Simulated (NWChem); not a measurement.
**Energy and gradient calculation, with input and output: Si$_{2}$H$_{4}$BrClO (part 1 of 2)**

- system: Si$_{2}$H$_{4}$BrClO, SMILES O[Si]([SiH3])(Cl)Br
- method: HF/3-21G, RHF (NWChem 7.3.0)

The geometry comes from this level: PBE0-D4/def2-TZVP.

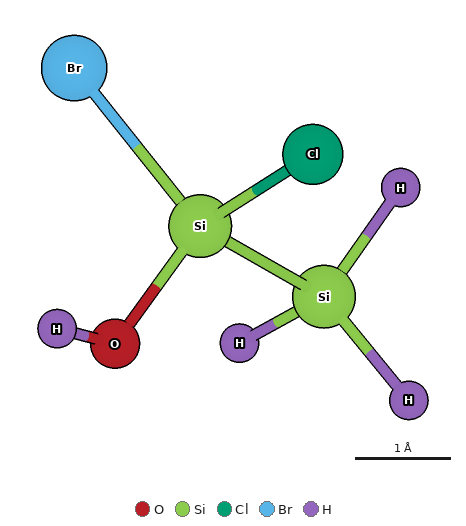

Figure 1. The structure as given in the input (ball-and-stick view, seen at a tilt). Bond lengths as drawn: Br–Si 2.23 Å, Cl–Si 2.06 Å, H–O 0.96 Å, H–Si 1.48 to 1.49 Å, O–Si 1.63 Å and Si–Si 2.33 Å.

**Input**
```
start struct
memory total 2200 mb

geometry noautosym nocenter noautoz
  O     -1.879000    -0.446700     0.158400
  Si    -0.504800     0.348300     0.519900
  Si     1.229500    -0.480200    -0.795300
  Cl    -0.066700     0.133400     2.516700
  Br    -0.771900     2.528700     0.164000
  H     -2.691700    -0.198000     0.605100
  H      2.464800     0.259400    -0.435000
  H      1.405800    -1.929600    -0.524200
  H      0.902500    -0.261600    -2.226700
end

basis spherical bse
  * library 3-21G
end

scf
  thresh 1e-08
  maxiter 80
end

task scf gradient
```

Machine: 1 thread of AMD EPYC (Zen 3), 192 GiB of memory available, shared host.

Command:
```bash
nwchem struct.nw > struct.out
```

**The program's output**
```
Northwest Computational Chemistry Package (NWChem) 7.3.0
             --------------------------------------------------------

           Job information
           ---------------

    nwchem branch   = 7.3.0
    use scalapack   = T
    input           = struct.nw
    prefix          = struct.
    data base       = ./struct.db
    status          = startup
    nproc           =        1

           Memory information
           ------------------

    heap     =     72089600 doubles =      550.0 Mbytes
    stack    =     72089597 doubles =      550.0 Mbytes
    global   =    144179200 doubles =     1100.0 Mbytes (distinct from heap & stack)
    total    =    288358397 doubles =     2200.0 Mbytes
    verify   = yes
    hardfail = no

           Directory information
           ---------------------

  0 permanent = .
  0 scratch   = .

                                NWChem Input Module
                                -------------------

 Scaling coordinates for geometry "geometry" by  1.889725989
 (inverse scale =  0.529177249)

                             Geometry "geometry" -> ""
                             -------------------------

 Output coordinates in angstroms (scale by  1.889725989 to convert to a.u.)

  No.       Tag          Charge          X              Y              Z
 ---- ---------------- ---------- -------------- -------------- --------------
    1 O                    8.0000    -1.87900000    -0.44670000     0.15840000
    2 Si                  14.0000    -0.50480000     0.34830000     0.51990000
    3 Si                  14.0000     1.22950000    -0.48020000    -0.79530000
    4 Cl                  17.0000    -0.06670000     0.13340000     2.51670000
    5 Br                  35.0000    -0.77190000     2.52870000     0.16400000
    6 H                    1.0000    -2.69170000    -0.19800000     0.60510000
    7 H                    1.0000     2.46480000     0.25940000    -0.43500000
    8 H                    1.0000     1.40580000    -1.92960000    -0.52420000
    9 H                    1.0000     0.90250000    -0.26160000    -2.22670000

      Atomic Mass
      -----------

      O                 15.994910
      Si                27.976930
      Cl                34.968850
      Br                79.916500
      H                  1.007825

 Effective nuclear repulsion energy (a.u.)     606.7768319742

            Nuclear Dipole moment (a.u.)
            ----------------------------
        X                 Y               Z
 ---------------- ---------------- ----------------
   -58.4968459217   157.2673431394    81.9285033171

            XYZ format geometry
            -------------------
     9
 geometry
 O                    -1.87900000    -0.44670000     0.15840000
 Si                   -0.50480000     0.34830000     0.51990000
 Si                    1.22950000    -0.48020000    -0.79530000
 Cl                   -0.06670000     0.13340000     2.51670000
 Br                   -0.77190000     2.52870000     0.16400000
 H                    -2.69170000    -0.19800000     0.60510000
 H                     2.46480000     0.25940000    -0.43500000
 H                     1.40580000    -1.92960000    -0.52420000
 H                     0.90250000    -0.26160000    -2.22670000

 ==============================================================================
                                internuclear distances
 ------------------------------------------------------------------------------
       center one      |      center two      | atomic units |  angstroms
 ------------------------------------------------------------------------------
    2 Si               |   1 O                |     3.07691  |     1.62823
    3 Si               |   2 Si               |     4.40106  |     2.32894
    4 Cl               |   2 Si               |     3.88444  |     2.05556
    5 Br               |   2 Si               |     4.20529  |     2.22534
    6 H                |   1 O                |     1.81441  |     0.96014
    7 H                |   3 Si               |     2.80469  |     1.48418
    8 H                |   3 Si               |     2.80631  |     1.48504
    9 H                |   3 Si               |     2.80522  |     1.48446
 ------------------------------------------------------------------------------
                         number of included internuclear distances:          8
 ==============================================================================

 ==============================================================================
                                 internuclear angles
 ------------------------------------------------------------------------------
        center 1       |       center 2       |       center 3       |  degrees
 ------------------------------------------------------------------------------
    2 Si               |   1 O                |   6 H                |   118.99
    1 O                |   2 Si               |   3 Si               |   109.23
    1 O                |   2 Si               |   4 Cl               |   110.15
    1 O                |   2 Si               |   5 Br               |   109.97
    3 Si               |   2 Si               |   4 Cl               |   110.65
    3 Si               |   2 Si               |   5 Br               |   110.34
    4 Cl               |   2 Si               |   5 Br               |   106.46
    2 Si               |   3 Si               |   7 H                |   107.78
    2 Si               |   3 Si               |   8 H                |   109.42
    2 Si               |   3 Si               |   9 H                |   109.15
    7 H                |   3 Si               |   8 H                |   110.07
    7 H                |   3 Si               |   9 H                |   110.12
    8 H                |   3 Si               |   9 H                |   110.24
 ------------------------------------------------------------------------------
                            number of included internuclear angles:         13
 ==============================================================================

 Summary of "ao basis" -> "" (spherical)
 ------------------------------------------------------------------------------
       Tag                 Description            Shells   Functions and Types
 ---------------- ------------------------------  ------  ---------------------
 *                           3-21G                    on all atoms

                      Basis "ao basis" -> "ao basis" (spherical)
                      -----
  [basis functions not shown]

 Summary of "ao basis" -> "ao basis" (spherical)
 ------------------------------------------------------------------------------
       Tag                 Description            Shells   Functions and Types
 ---------------- ------------------------------  ------  ---------------------
 O                           3-21G                   5        9   3s2p
 Si                          3-21G                   7       13   4s3p
 Cl                          3-21G                   7       13   4s3p
 Br                          3-21G                  10       22   5s4p1d
 H                           3-21G                   2        2   2s

                                 NWChem SCF Module
                                 -----------------

  ao basis        = "ao basis"
  functions       =    78
  atoms           =     9
  closed shells   =    46
  open shells     =     0
  charge          =   0.00
  wavefunction    = RHF
  input vectors   = atomic
  output vectors  = ./struct.movecs
  use symmetry    = F
  symmetry adapt  = F

 Summary of "ao basis" -> "ao basis" (spherical)
 ------------------------------------------------------------------------------
       Tag                 Description            Shells   Functions and Types
 ---------------- ------------------------------  ------  ---------------------
 O                           3-21G                   5        9   3s2p
 Si                          3-21G                   7       13   4s3p
 Cl                          3-21G                   7       13   4s3p
 Br                          3-21G                  10       22   5s4p1d
 H                           3-21G                   2        2   2s

 Forming initial guess at       0.1s

      Superposition of Atomic Density Guess
      -------------------------------------

 Sum of atomic energies:       -3668.34672737

      Non-variational initial energy
      ------------------------------

 Total energy =   -3669.748711
 1-e energy   =   -6316.748396
 2-e energy   =    2040.222853
 HOMO         =      -0.309862
 LUMO         =       0.071783

 Starting SCF solution at       0.5s

 ----------------------------------------------
         Quadratically convergent ROHF

 Convergence threshold     :          1.000E-08
 Maximum no. of iterations :           80
 Final Fock-matrix accuracy:          1.000E-10
 ----------------------------------------------

              iter       energy          gnorm     gmax       time
             ----- ------------------- --------- --------- --------
                 1    -3668.9455933373  9.81D-01  2.58D-01      1.1
                 2    -3669.0147197336  2.60D-01  6.98D-02      2.5
                 3    -3669.0206204965  1.46D-02  4.83D-03      4.4
                 4    -3669.0206560995  1.05D-04  2.48D-05      7.4
                 5    -3669.0206561014  6.95D-09  1.44D-09     13.8

       Final RHF  results
       ------------------

         Total SCF energy =  -3669.020656101361
      One-electron energy =  -6316.884149377635
      Two-electron energy =   2041.086661302068
 Nuclear repulsion energy =    606.776831974206

        Time for solution =     13.3s

             Final eigenvalues
             -----------------

              1
    1 -486.7827
    2 -104.1141
    3  -68.4274
    4  -68.3111
    5  -64.7918
    6  -57.9797
    7  -57.9783
    8  -57.9783
    9  -20.4998
   10  -10.5105
   11   -9.7882
   12   -7.9736
   13   -7.9696
   14   -7.9695
   15   -7.3687
   16   -7.3603
   17   -7.3601
   18   -6.2340
   19   -6.1293
   20   -4.3298
   21   -4.3289
   22   -4.3280
   23   -4.2247
   24   -4.2242
   25   -4.2241
   26   -3.0969
   27   -3.0937
   28   -3.0935
   29   -3.0848
   30   -3.0848
   31   -1.3907
   32   -1.1324
   33   -1.0317
   34   -0.8058
   35   -0.7442
   36   -0.6513
   37   -0.5913
   38   -0.5778
   39   -0.5159
   40   -0.5108
   41   -0.5076
   42   -0.4925
   43   -0.4820
   44   -0.4435
   45   -0.4291
   46   -0.4083
   47    0.1038
   48    0.1277
   49    0.1408
   50    0.1671
   51    0.2332
   52    0.2386
   53    0.2531
   54    0.3066
   55    0.4171
   56    0.4534

                       ROHF Final Molecular Orbital Analysis
                       -------------------------------------

 Vector   31  Occ=2.000000D+00  E=-1.390688D+00
              MO Center= -1.9D+00, -3.2D-01,  2.7D-01, r^2= 5.6D-01
   Bfn.  Coefficient  Atom+Function         Bfn.  Coefficient  Atom+Function
  ----- ------------  ---------------      ----- ------------  ---------------
     6      0.733942  1 O  s                  1     -0.231834  1 O  s
     2      0.212148  1 O  s

 Vector   32  Occ=2.000000D+00  E=-1.132440D+00
              MO Center= -1.5D-01,  2.1D-01,  2.2D+00, r^2= 1.2D+00
   Bfn.  Coefficient  Atom+Function         Bfn.  Coefficient  Atom+Function
  ----- ------------  ---------------      ----- ------------  ---------------
    41      0.531166  4 Cl s                 45      0.518252  4 Cl s
    37     -0.437027  4 Cl s

 Vector   33  Occ=2.000000D+00  E=-1.031699D+00
              MO Center= -7.2D-01,  2.2D+00,  2.8D-01, r^2= 1.5D+00
   Bfn.  Coefficient  Atom+Function         Bfn.  Coefficient  Atom+Function
  ----- ------------  ---------------      ----- ------------  ---------------
    62      0.649968  5 Br s                 54     -0.378854  5 Br s
    58      0.378849  5 Br s

 Vector   34  Occ=2.000000D+00  E=-8.058150D-01
              MO Center= -4.5D-01, -1.7D-01, -3.5D-03, r^2= 4.0D+00
   Bfn.  Coefficient  Atom+Function         Bfn.  Coefficient  Atom+Function
  ----- ------------  ---------------      ----- ------------  ---------------
    15      0.255307  2 Si s                  3      0.249586  1 O  px
     7      0.246467  1 O  px                28      0.234623  3 Si s
    32      0.193020  3 Si s                 24     -0.185335  3 Si s
    11     -0.181117  2 Si s                 19      0.173287  2 Si s
    62     -0.165528  5 Br s                 71     -0.151859  6 H  s

 Vector   35  Occ=2.000000D+00  E=-7.441587D-01
              MO Center=  6.2D-03, -4.2D-01, -3.8D-01, r^2= 4.6D+00
   Bfn.  Coefficient  Atom+Function         Bfn.  Coefficient  Atom+Function
  ----- ------------  ---------------      ----- ------------  ---------------
    32      0.320833  3 Si s                  7     -0.276263  1 O  px
    28      0.276209  3 Si s                  3     -0.262355  1 O  px
    24     -0.230035  3 Si s                 71      0.153841  6 H  s

 Vector   36  Occ=2.000000D+00  E=-6.513348D-01
              MO Center= -8.6D-01,  3.0D-01,  8.8D-01, r^2= 4.3D+00
   Bfn.  Coefficient  Atom+Function         Bfn.  Coefficient  Atom+Function
  ----- ------------  ---------------      ----- ------------  ---------------
    44      0.248010  4 Cl pz                 6      0.242973  1 O  s
    62      0.234131  5 Br s                 15     -0.230866  2 Si s
    45      0.219905  4 Cl s                 19     -0.217064  2 Si s
     9     -0.214573  1 O  pz                 5     -0.192042  1 O  pz
     8     -0.168750  1 O  py                11      0.162386  2 Si s
```

Run time: the NWChem run behind this (9 atoms in its input) took 22 s (wall time) on one thread of AMD EPYC 7R43 (Zen 3). The machine was shared with other jobs, which can slow a run.
